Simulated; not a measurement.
# Two runs on WO₂

System: WO₂, multiplicity 5.
Method of run A: UKS PBE-D4/def2-TZVP.

The geometry: PBE-D4/def2-TZVP start. Text and figures count atoms from 1; the logs count them from 0 in places.

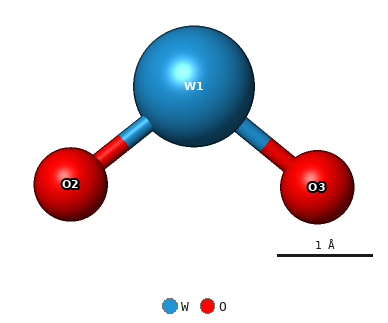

Fig. 1: The structure as given in the input (ball-and-stick view, seen at a tilt; atoms are numbered from 1 in the order of the input). Sticks mark near contacts. Bond lengths as drawn: O–W 1.70 Å.

Input file, run A:
```yaml
crystal:
  periodic: [false, false, false]
  atoms:
    - {symbol: W, position_ang: [0.482370, 0.099010, -0.495134]}
    - {symbol: O, position_ang: [-0.941435, 0.981170, -0.228524]}
    - {symbol: O, position_ang: [0.459065, -1.080190, 0.723658]}
basis:
  gaussian: {orbitals: def2-TZVP}
magnetization: {spin_polarized: true, initial_magnetization: 4}
hamiltonian: {xc: pbe, dispersion: d4}
scf: {omitted_lower_state_checks: [starts]}
output: {orbitals: {seedname: orbitals}}
relax: {f_tol: 0.02, max_steps: 100}
```

Launched with:
```bash
dft run in.yaml --threads 4 --pin off --events-out ev --progress --plain --max-ram 3916MiB
```

Hardware: 4 threads of Arm Neoverse V1, 23 GiB of memory available, shared host.

Output, shortened to warnings, some set-up lines, iterations and results (run A):
```
[...]
mean field evaluation 1: about -5905.9897 eV, gradient 4.9e1 eV
mean field evaluation 2: about -5772.7643 eV, gradient 1.8e2 eV
mean field evaluation 4: about -5913.9049 eV, gradient 1.8e1 eV
mean field evaluation 8: about -5915.3165 eV, gradient 7.4e-2 eV
mean field evaluation 16: about -5915.3109 eV, gradient 2.0e-5 eV
relax step   1: F+E_penalty+E_count = -5915.36530029 eV  Δ(F+E_penalty+E_count) = +0.000e0 eV  max|allowed force component| = 4.122e0 eV/Å  Δτ_max = 0.0000 Å  (37 SCF iters, …
mean field evaluation 32: about -5916.2038 eV, gradient 1.7e-5 eV
relax step   2: F+E_penalty+E_count = -5916.25575448 eV  Δ(F+E_penalty+E_count) = -8.905e-1 eV  max|allowed force component| = 9.553e-1 eV/Å  Δτ_max = 0.1943 Å  (46 SCF …
relax step   3: F+E_penalty+E_count = -5916.55086021 eV  Δ(F+E_penalty+E_count) = -2.951e-1 eV  max|allowed force component| = 1.516e0 eV/Å  Δτ_max = 0.1952 Å  (47 SCF iters, …
relax step   4: F+E_penalty+E_count = -5916.78643359 eV  Δ(F+E_penalty+E_count) = -2.356e-1 eV  max|allowed force component| = 2.402e-1 eV/Å  Δτ_max = 0.2000 Å  (47 SCF …
mean field evaluation 64: about -5916.7478 eV, gradient 1.1e-5 eV
relax step   5: F+E_penalty+E_count = -5916.79703015 eV  Δ(F+E_penalty+E_count) = -1.060e-2 eV  max|allowed force component| = 5.165e-2 eV/Å  Δτ_max = 0.1158 Å  (41 SCF …
relax step   6: F+E_penalty+E_count = -5916.79768872 eV  Δ(F+E_penalty+E_count) = -6.586e-4 eV  max|allowed force component| = 5.579e-3 eV/Å  Δτ_max = 0.0251 Å  (35 SCF …
these checks for a lower state are left out or cut short: starts
626 factors; their error is unknown
mean field -5916.74837442 eV, -217.4364922439 hartree, gradient 3.4e-5 eV, S^2 6.011368; 0 other end points of the search recorded, 0 dependent functions left out
the calculation of the forces begins
reference -5916.74841881 eV, -217.4364938752 hartree; 17, 13 occupied and 85, 89 virtual orbitals, 626 factors
Total energy: -5916.79773311 eV, -217.4383061423 hartree
Atom 0 at     0.112853     0.023161    -0.115839 Å, force     0.001351     0.000277    -0.001386 eV/Å
Atom 1 at    -0.981231     1.349611    -0.570843 Å, force     0.003021    -0.005579     0.003206 eV/Å
Atom 2 at     0.868378    -1.372782     0.686683 Å, force    -0.004371     0.005301    -0.001820 eV/Å
Dipole moment:     0.047058     0.009659    -0.048303 e Å
Checks for a lower state left out: starts
```

Run B used a changed input.

The two runs side by side:

```tsv
quantity	run A	run B
outcome	converged	converged
total energy (hartree)	−217.438306	−217.530040
HOMO (eV)	−5.93	−5.09
LUMO (eV)	−7.11	−4.40
dipole moment (D)	0.33	3.76
⟨S²⟩	6.011	2.013
largest force (eV/Å)	0.007	0.014
basis functions	102	102
wall time (shared host)	8 s	4.1 s
```

What was changed in the input?

The change (lines with − go, lines with + come):
```diff
-magnetization: {spin_polarized: true, initial_magnetization: 4}
+magnetization: {spin_polarized: true, initial_magnetization: 2}
```

With the same method and basis, run B lies 57.6 kcal/mol lower. The HOMO goes from −5.93 to −5.09 eV. The LUMO goes from −7.11 to −4.40 eV. Where the LUMO lies below the HOMO, the two belong to different spins, or the levels aren't filled from the bottom. The dipole moment goes from 0.33 to 3.76 D. On the same kind of shared host run B took about 0.51 times as long.

Output (run B):
```
Functional definition: PBE
  parameter kappa = 0.804
  parameter beta = 0.06672455060314922
  exchange = pbe_x(kappa = kappa, mu = beta*pi^2/3)
  correlation = pbe_c(beta = beta)
these checks for a lower state are left out or cut short: starts
626 factors; their error is unknown
mean field evaluation 1: about -5900.3499 eV, gradient 7.3e1 eV
mean field evaluation 2: about -5526.9168 eV, gradient 2.5e2 eV
mean field evaluation 4: about -5917.6415 eV, gradient 1.8e1 eV
mean field evaluation 8: about -5919.1292 eV, gradient 3.6e-1 eV
mean field evaluation 16: about -5919.1250 eV, gradient 1.1e-4 eV
mean field -5919.12497152 eV, -217.5238305763 hartree, gradient 2.4e-5 eV, S^2 2.010986; 0 other end points of the search recorded, 0 dependent functions left out
the calculation of the forces begins
reference -5919.12501164 eV, -217.5238320508 hartree; 16, 14 occupied and 86, 88 virtual orbitals, 626 factors
relax step   1: F+E_penalty+E_count = -5919.17938426 eV  Δ(F+E_penalty+E_count) = +0.000e0 eV  max|allowed force component| = 1.153e0 eV/Å  Δτ_max = 0.0000 Å  (33 SCF iters, accepted)
these checks for a lower state are left out or cut short: starts, cluster_reference, orbital_swaps, neighbouring_geometries, increment
626 factors; their error is unknown
mean field -5919.23954135 eV, -217.5280409398 hartree, gradient 1.4e-5 eV, S^2 2.012903; 0 other end points of the search recorded, 0 dependent functions left out
the calculation of the forces begins
reference -5919.23958201 eV, -217.5280424341 hartree; 16, 14 occupied and 86, 88 virtual orbitals, 626 factors
relax step   2: F+E_penalty+E_count = -5919.29309738 eV  Δ(F+E_penalty+E_count) = -1.137e-1 eV  max|allowed force component| = 9.379e-2 eV/Å  Δτ_max = 0.0893 Å  (41 SCF iters, accepted)
these checks for a lower state are left out or cut short: starts, cluster_reference, orbital_swaps, neighbouring_geometries, increment
626 factors; their error is unknown
mean field evaluation 32: about -5919.2477 eV, gradient 1.3e-2 eV
mean field -5919.24044048 eV, -217.5280739825 hartree, gradient 2.0e-5 eV, S^2 2.013133; 0 other end points of the search recorded, 0 dependent functions left out
the calculation of the forces begins
reference -5919.24048119 eV, -217.5280754784 hartree; 16, 14 occupied and 86, 88 virtual orbitals, 626 factors
relax step   3: F+E_penalty+E_count = -5919.29390729 eV  Δ(F+E_penalty+E_count) = -8.099e-4 eV  max|allowed force component| = 9.789e-3 eV/Å  Δτ_max = 0.0084 Å  (35 SCF iters, accepted)
these checks for a lower state are left out or cut short: starts
626 factors; their error is unknown
mean field -5919.24044048 eV, -217.5280739825 hartree, gradient 2.3e-5 eV, S^2 2.013133; 0 other end points of the search recorded, 0 dependent functions left out
the calculation of the forces begins
reference -5919.24048119 eV, -217.5280754784 hartree; 16, 14 occupied and 86, 88 virtual orbitals, 626 factors
Total energy: -5919.29394799 eV, -217.5300403472 hartree
Atom 0 at     0.443281     0.090986    -0.455011 Å, force     0.009536     0.001957    -0.009789 eV/Å
Atom 1 at    -0.970994     1.057456    -0.281970 Å, force    -0.008182     0.004047     0.002573 eV/Å
Atom 2 at     0.527713    -1.148452     0.736981 Å, force    -0.001354    -0.006004     0.007216 eV/Å
Dipole moment:     0.541444     0.111139    -0.555771 e Å
Checks for a lower state left out: starts
```
